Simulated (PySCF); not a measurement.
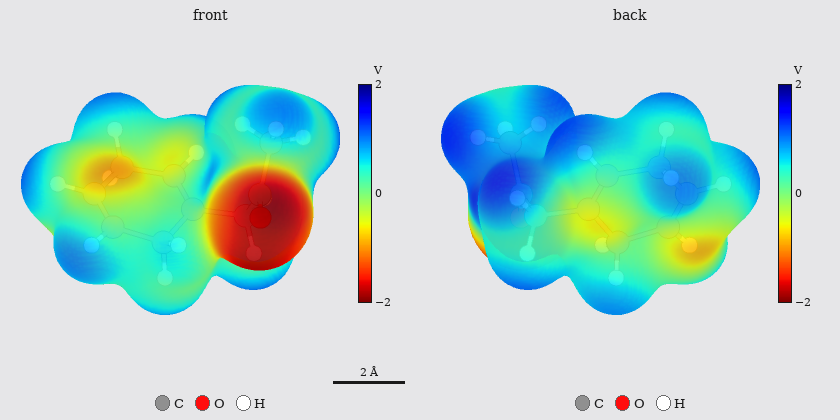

C$_{9}$H$_{12}$O (SMILES CC(=O)CC1=CCC=CC1). The molecular electrostatic potential painted on the density surface at 0.004 e/bohr³, seen from the front and from behind; red is negative and blue positive.

Geometry: GFN2-xTB.

Method: PBE0/6-31G*, SCF density, gas phase, non-relativistic (PySCF).

```yaml
atoms:
  - { symbol: C, position_ang: [-2.6134, 0.8305, -0.8398] }
  - { symbol: C, position_ang: [-2.1519, -0.5241, -0.3748] }
  - { symbol: O, position_ang: [-2.2791, -1.5267, -1.0303] }
  - { symbol: C, position_ang: [-1.4513, -0.5198, 0.9723] }
  - { symbol: C, position_ang: [0.0117, -0.2563, 0.7079] }
  - { symbol: C, position_ang: [0.5629, 0.9316, 0.9085] }
  - { symbol: C, position_ang: [1.9998, 1.2404, 0.6248] }
  - { symbol: C, position_ang: [2.6623, 0.1622, -0.1742] }
  - { symbol: C, position_ang: [2.1168, -1.0222, -0.3828] }
  - { symbol: C, position_ang: [0.7817, -1.4218, 0.1611] }
  - { symbol: H, position_ang: [-3.4188, 1.1784, -0.1954] }
  - { symbol: H, position_ang: [-2.9705, 0.7784, -1.8648] }
  - { symbol: H, position_ang: [-1.7903, 1.5376, -0.7678] }
  - { symbol: H, position_ang: [-1.8676, 0.2531, 1.6169] }
  - { symbol: H, position_ang: [-1.5674, -1.5001, 1.4376] }
  - { symbol: H, position_ang: [-0.0231, 1.7509, 1.3059] }
  - { symbol: H, position_ang: [2.0692, 2.1940, 0.0885] }
  - { symbol: H, position_ang: [2.5407, 1.3809, 1.5702] }
  - { symbol: H, position_ang: [3.6328, 0.4059, -0.5838] }
  - { symbol: H, position_ang: [2.6312, -1.7727, -0.9666] }
  - { symbol: H, position_ang: [0.9220, -2.1685, 0.9540] }
  - { symbol: H, position_ang: [0.1919, -1.9123, -0.6207] }
```

**Describe the electrostatic potential map.**

The most negative region (about −1.9 V) lies over O3, the most positive (about +1.3 V) over C2, H11 and H14. O3 is a likely acceptor of a hydrogen bond.

**What dipole moment does the calculation give?**

Its dipole moment is 2.62 D.

Cost: the PBE0/6-31G* NMR shielding run behind this (22 atoms in its input) needed 2 min of wall time on one thread of Intel Xeon at 2.5 GHz, with a peak memory of 0.82 GiB. The host was shared with other jobs, which can slow a run.
